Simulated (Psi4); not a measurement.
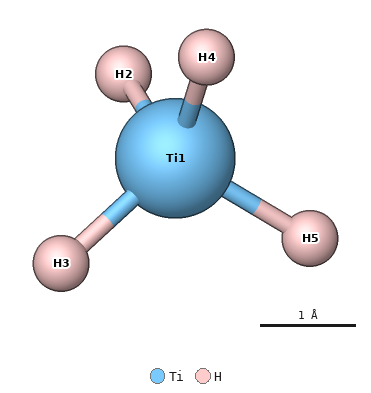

Figure 1. The structure as given in the input (ball-and-stick view, seen at a tilt; atoms are numbered from 1 in the order of the input). Sticks mark near contacts.

# Frequency calculation of TiH₄

TiH₄, SMILES [H][Ti]([H])([H])[H], computed with B3LYP/cc-pVTZ, RKS, dispersion D3(BJ) (Psi4 1.11).

The geometry was optimised with B3LYP/cc-pVTZ.

## Input (run_ase.py)
```python
import numpy as np
from ase.calculators.psi4 import Psi4
from ase.io import read
from ase.vibrations import Vibrations

a = read('h4ti.xyz')
calc = Psi4(atoms=a, method='b3lyp-d3bj', basis='cc-pVTZ', memory='1600MB', num_threads=1, charge=0, multiplicity=1, label='psi4-calc')
a.calc = calc

vib = Vibrations(a, delta=0.02)
vib.run()
vib.summary()
```

## File h4ti.xyz
```
5
H4Ti
Ti    -0.000009    -0.000197    -0.000142
H      0.010711    -0.016680     1.700219
H      1.600040     0.010111    -0.576028
H     -0.809643     1.391298    -0.547768
H     -0.801132    -1.385145    -0.576623
```

Command:
```bash
python run_ase.py
```

## Output
```
gradient() will perform analytic gradient computation.

   => Loading Basis Set <=

    Name: CC-PVTZ
    Role: ORBITAL
    Keyword: BASIS

   => B3LYP-D3(BJ): Empirical Dispersion <=

        s6 =       1.000000
        s8 =       1.988900
        a1 =       0.398100
        a2 =       4.421100

         ---------------------------------------------------------
                                   SCF
                              RKS Reference
                        1 Threads,   1525 MiB Core
         ---------------------------------------------------------

  ==> Geometry <==

    Molecular point group: c1
    Full point group: C1

    Geometry (in Angstrom), charge = 0, multiplicity = 1:

       Center              X                  Y                   Z               Mass
    ------------   -----------------  -----------------  -----------------  -----------------
         TI          -0.000000232668    -0.000007212704    -0.000394914959    47.947941980000
         H            0.010719767332    -0.016490212704     1.699966085041     1.007825032230
         H            1.600048767332     0.010300787296    -0.576280914959     1.007825032230
         H           -0.809634232668     1.391487787296    -0.548020914959     1.007825032230
         H           -0.801123232668    -1.384955212704    -0.556875914959     1.007825032230

  Running in c1 symmetry.

  Rotational constants: A =      2.18077  B =      2.17592  C =      2.16327 [cm^-1]
  Rotational constants: A =  65377.72788  B =  65232.59034  C =  64853.34568 [MHz]
  Nuclear repulsion =   28.555411656095977

  Charge       = 0
  Multiplicity = 1
  Electrons    = 26
  Nalpha       = 13
  Nbeta        = 13

  ==> Algorithm <==

  SCF Algorithm Type is DF.
  DIIS enabled.
  MOM disabled.
  Fractional occupation disabled.
  Guess Type is SAD.
  Energy threshold   = 1.00e-08
  Density threshold  = 1.00e-08
  Integral threshold = 1.00e-12

  ==> Primary Basis <==

  Basis Set: CC-PVTZ
    Blend: CC-PVTZ
    Number of shells: 44
    Number of basis functions: 124
    Number of Cartesian functions: 144
    Spherical Harmonics?: true
    Max angular momentum: 4

  ==> DFT Potential <==

   => LibXC <=

    Version 7.1.2

   => Composite Functional: B3LYP-D3BJ2B <=

    B3LYP-d3bj2b Hyb-GGA Exchange-Correlation Functional

    Deriv               =              1
    GGA                 =           TRUE
    Meta                =          FALSE

    Exchange Hybrid     =           TRUE
    MP2 Hybrid          =          FALSE

   => Exchange Functionals <=

    0.0800   Slater exchange
    0.7200         Becke 88

   => Exact (HF) Exchange <=

    0.2000               HF

   => Correlation Functionals <=

    0.1900   Vosko, Wilk & Nusair (VWN5_RPA)
    0.8100   Lee, Yang & Parr

   => LibXC Density Thresholds  <==

    XC_HYB_GGA_XC_B3LYP:  1.00E-15

   => Molecular Quadrature <=

    Radial Scheme          =       TREUTLER
    Pruning Scheme         =           NONE
    Nuclear Scheme         =       TREUTLER

    Blocking Scheme        =         OCTREE
    BS radius alpha        =              1
    Pruning alpha          =              1
    Radial Points          =             75
    Spherical Points       =            302
    Total Points           =         110419
    Total Blocks           =            883
    Max Points             =            256
    Max Functions          =            124
    Weights Tolerance      =       1.00E-15

   => Loading Basis Set <=

    Name: (CC-PVTZ AUX)
    Role: JKFIT
    Keyword: DF_BASIS_SCF

  ==> Integral Setup <==

  DFHelper Memory: AOs need 0.050 GiB; user supplied 0.757 GiB.
  SCF_SUBTYPE=INCORE selected. In-core MEM_DF algorithm will be used.
  Using in-core AOs.

  ==> MemDFJK: Density-Fitted J/K Matrices <==

    J tasked:                   Yes
    K tasked:                   Yes
    wK tasked:                   No
    Memory [MiB]:               775
    Algorithm:                 Core
    Schwarz Cutoff:           1E-12
    Mask sparsity (%):       0.0000
    Fitting Condition:        1E-10

   => Auxiliary Basis Set <=

  Basis Set: (CC-PVTZ AUX)
    Blend: CC-PVTZ-JKFIT + DEF2-UNIVERSAL-JKFIT
    Number of shells: 98
    Number of basis functions: 384
    Number of Cartesian functions: 517
    Spherical Harmonics?: true
    Max angular momentum: 6

  Cached 100.0% of DFT collocation blocks in 0.360 [GiB].

  Minimum eigenvalue in the overlap matrix is 8.4970873097E-05.
  Reciprocal condition number of the overlap matrix is 1.5315697340E-05.
    Using symmetric orthogonalization.

  ==> Pre-Iterations <==

  SCF Guess: Superposition of Atomic Densities via on-the-fly atomic UHF (no occupation information).

   -------------------------
    Irrep   Nso     Nmo
   -------------------------
     A        124     124
   -------------------------
    Total     124     124
   -------------------------

  ==> Iterations <==

                           Total Energy        Delta E     RMS |[F,P]|

   @DF-RKS iter SAD:  -851.32443545011461   -8.51324e+02   0.00000e+00
   @DF-RKS iter   1:  -851.74796941320369   -4.23534e-01   2.04858e-03 ADIIS/DIIS
   @DF-RKS iter   2:  -851.68448230573040    6.34871e-02   3.67654e-03 ADIIS/DIIS
   @DF-RKS iter   3:  -851.78085652262212   -9.63742e-02   1.17275e-03 ADIIS/DIIS
   @DF-RKS iter   4:  -851.79019758580398   -9.34106e-03   9.98706e-05 DIIS
   @DF-RKS iter   5:  -851.79027415749499   -7.65717e-05   3.10263e-05 DIIS
   @DF-RKS iter   6:  -851.79028163659746   -7.47910e-06   6.27862e-06 DIIS
   @DF-RKS iter   7:  -851.79028192943110   -2.92834e-07   9.91808e-07 DIIS
   @DF-RKS iter   8:  -851.79028193607894   -6.64784e-09   9.85877e-08 DIIS
   @DF-RKS iter   9:  -851.79028193614533   -6.63931e-11   3.54601e-09 DIIS
  Energy and wave function converged.

  ==> Post-Iterations <==

   Electrons on quadrature grid:
      Ntotal   =   25.9999960933 ; deviation = -3.907e-06

    Orbital Energies [Eh]
    ---------------------

    Doubly Occupied:

       1A   -178.933409     2A    -19.956981     3A    -16.669000
       4A    -16.668937     5A    -16.668913     6A     -2.424187
       7A     -1.533161     8A     -1.532973     9A     -1.532946
      10A     -0.345404    11A     -0.318126    12A     -0.317371
      13A     -0.317338

    Virtual:

      14A     -0.119088    15A     -0.118991    16A     -0.094898
      17A     -0.094640    18A     -0.094331    19A      0.020576
      20A      0.047688    21A      0.047808    22A      0.047926
      23A      0.077642    24A      0.077661    25A      0.077725
      26A      0.089680    27A      0.089688    28A      0.154208
      29A      0.197157    30A      0.197807    31A      0.198403
      32A      0.260349    33A      0.355781    34A      0.355908
      35A      0.355986    36A      0.458766    37A      0.458854
      38A      0.464377    39A      0.486408    40A      0.486907
      41A      0.487424    42A      0.562502    43A      0.562794
      44A      0.563492    45A      0.644243    46A      0.644889
      47A      0.645271    48A      0.774219    49A      0.776217
      50A      0.776340    51A      1.016913    52A      1.023388
      53A      1.027154    54A      1.108664    55A      1.108809
      56A      1.111416    57A      1.135093    58A      1.136851
      59A      1.140079    60A      1.292165    61A      1.294549
      62A      1.295239    63A      1.389048    64A      1.786452
      65A      1.786550    66A      1.787587    67A      1.808104
      68A      1.977609    69A      1.977659    70A      2.130718
      71A      2.130831    72A      2.134844    73A      2.687053
      74A      2.688415    75A      2.689274    76A      2.704980
      77A      2.737570    78A      2.737573    79A      2.793686
      80A      2.795467    81A      2.798918    82A      2.881336
      83A      2.900349    84A      2.903168    85A      2.906115
      86A      3.221688    87A      3.221968    88A      3.223276
      89A      3.255535    90A      3.255618    91A      3.258345
      92A      3.313190    93A      3.316362    94A      3.431707
      95A      3.450784    96A      3.452049    97A      3.452488
      98A      3.561558    99A      3.563524   100A      3.563809
     101A      3.675618   102A      3.678482   103A      3.679914
     104A      3.686480   105A      3.686734   106A      3.688939
     107A      3.718532   108A      3.723960   109A      4.041546
     110A      4.041809   111A      4.042268   112A      4.043168
     113A      4.047586   114A      4.297509   115A      4.298450
     116A      4.299732   117A      4.301765   118A      4.305843
     119A      4.307832   120A      4.332530   121A      4.677928
     122A      4.872980   123A      4.874348   124A      4.885735

    Final Occupation by Irrep:
              A
    DOCC [    13 ]
    NA   [    13 ]
    NB   [    13 ]

  @DF-RKS Final Energy:  -851.79028193614533

   => Energetics <=

    Nuclear Repulsion Energy =             28.5554116560959770
    One-Electron Energy =               -1221.4542205741524867
    Two-Electron Energy =                 376.1105725087033989
    DFT Exchange-Correlation Energy =     -34.9984750687669290
    Empirical Dispersion Energy =          -0.0035704580252103
    VV10 Nonlocal Energy =                  0.0000000000000000
    Total Energy =                       -851.7902819361453339

Computation Completed

Properties will be evaluated at   0.000000,   0.000000,   0.000000 [a0]

Properties computed using the SCF density matrix

 Multipole Moments:

 ------------------------------------------------------------------------------------
     Multipole            Electronic (a.u.)      Nuclear  (a.u.)        Total (a.u.)
 ------------------------------------------------------------------------------------

 L = 1.  Multiply by 2.5417464519 to convert [e a0] to [Debye]
 Dipole X            :         -0.0017832            0.0000112           -0.0017719
 Dipole Y            :         -0.0036063            0.0003486           -0.0032578
 Dipole Z            :         -0.0299098            0.0190866           -0.0108232
 Magnitude           :                                                    0.0114409

 ------------------------------------------------------------------------------------

	total time  =         16 seconds =       0.27 minutes

         ------------------------------------------------------------
                                   SCF GRAD
         ------------------------------------------------------------

  ==> Geometry <==

    Molecular point group: c1
    Full point group: C1

    Geometry (in Angstrom), charge = 0, multiplicity = 1:

       Center              X                  Y                   Z               Mass
    ------------   -----------------  -----------------  -----------------  -----------------
         TI          -0.000000232668    -0.000007212704    -0.000394914959    47.947941980000
         H            0.010719767332    -0.016490212704     1.699966085041     1.007825032230
         H            1.600048767332     0.010300787296    -0.576280914959     1.007825032230
         H           -0.809634232668     1.391487787296    -0.548020914959     1.007825032230
         H           -0.801123232668    -1.384955212704    -0.556875914959     1.007825032230

  Nuclear repulsion =   28.555411656095977

  ==> Basis Set <==

  Basis Set: CC-PVTZ
    Blend: CC-PVTZ
    Number of shells: 44
    Number of basis functions: 124
    Number of Cartesian functions: 144
    Spherical Harmonics?: true
    Max angular momentum: 4

  ==> DFJKGrad: Density-Fitted SCF Gradients <==

    Gradient:                    1
    J tasked:                  Yes
    K tasked:                  Yes
    wK tasked:                  No
    Integrals threads:           1
    Memory [MiB]:             1144
    Schwarz Cutoff:          1E-12
    Fitting Condition:       1E-10

   => Auxiliary Basis Set <=

  Basis Set: (CC-PVTZ AUX)
    Blend: CC-PVTZ-JKFIT + DEF2-UNIVERSAL-JKFIT
    Number of shells: 98
    Number of basis functions: 384
    Number of Cartesian functions: 517
    Spherical Harmonics?: true
    Max angular momentum: 6

  ==> DFT Potential <==

   => LibXC <=

    Version 7.1.2

   => Composite Functional: B3LYP-D3BJ2B <=

    B3LYP-d3bj2b Hyb-GGA Exchange-Correlation Functional

    Deriv               =              1
    GGA                 =           TRUE
    Meta                =          FALSE

    Exchange Hybrid     =           TRUE
    MP2 Hybrid          =          FALSE

   => Exchange Functionals <=

    0.0800   Slater exchange
    0.7200         Becke 88

   => Exact (HF) Exchange <=

    0.2000               HF

   => Correlation Functionals <=

    0.1900   Vosko, Wilk & Nusair (VWN5_RPA)
    0.8100   Lee, Yang & Parr

   => LibXC Density Thresholds  <==

    XC_HYB_GGA_XC_B3LYP:  1.00E-15

   => Molecular Quadrature <=

    Radial Scheme          =       TREUTLER
    Pruning Scheme         =           NONE
    Nuclear Scheme         =       TREUTLER

    Blocking Scheme        =         OCTREE
    BS radius alpha        =              1
    Pruning alpha          =              1
    Radial Points          =             75
    Spherical Points       =            302
    Total Points           =         110419
    Total Blocks           =            883
    Max Points             =            256
    Max Functions          =            124
    Weights Tolerance      =       1.00E-15

  -Total Gradient:
     Atom            X                  Y                   Z
    ------   -----------------  -----------------  -----------------
       1       -0.000609246807    -0.001050635945    -0.000885953281
       2       -0.000059051473    -0.000117788114     0.000432111481
       3        0.000373943708     0.000080163728    -0.000054702743
       4       -0.000121866824     0.000342506848    -0.000051561275
       5        0.000422347775     0.000740256409     0.000554873186

	total time  =          8 seconds =       0.13 minutes
```

## Standard output
```
---------------------
  #    meV     cm^-1
---------------------
  0    3.7i     29.6i
  1    2.2i     18.1i
  2    2.2      18.1
  3    5.9      47.8
  4    7.9      63.8
  5   10.6      85.4
  6   65.5     528.7
  7   65.9     531.3
  8   66.5     536.1
  9   76.0     613.3
 10   76.5     617.4
 11  213.4    1721.5
 12  213.6    1722.4
 13  213.6    1722.9
 14  220.6    1779.1
---------------------
Zero-point energy: 0.619 eV
```

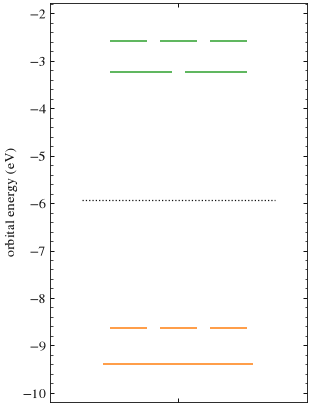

Figure 2. Orbital energies near the frontier; the dotted line parts filled from empty levels, and levels within 0.02 eV of each other stand side by side. Highest filled −8.64 eV, lowest empty −3.25 eV, 5.39 eV apart.

## Key numbers

| quantity | value |
| --- | --- |
| outcome | converged |
| total energy | −851.790281 hartree |
| dispersion energy | −0.003569 hartree |
| basis functions | 124 |
| HOMO | −8.64 eV |
| LUMO | −3.25 eV |
| dipole moment | 0.00 D |
| hardware | 1 thread of Intel Xeon @ 2.90GHz (Ice Lake), 16 GiB of memory available, shared host |
| wall time | 12 min |
| peak memory | 1.7 GiB |
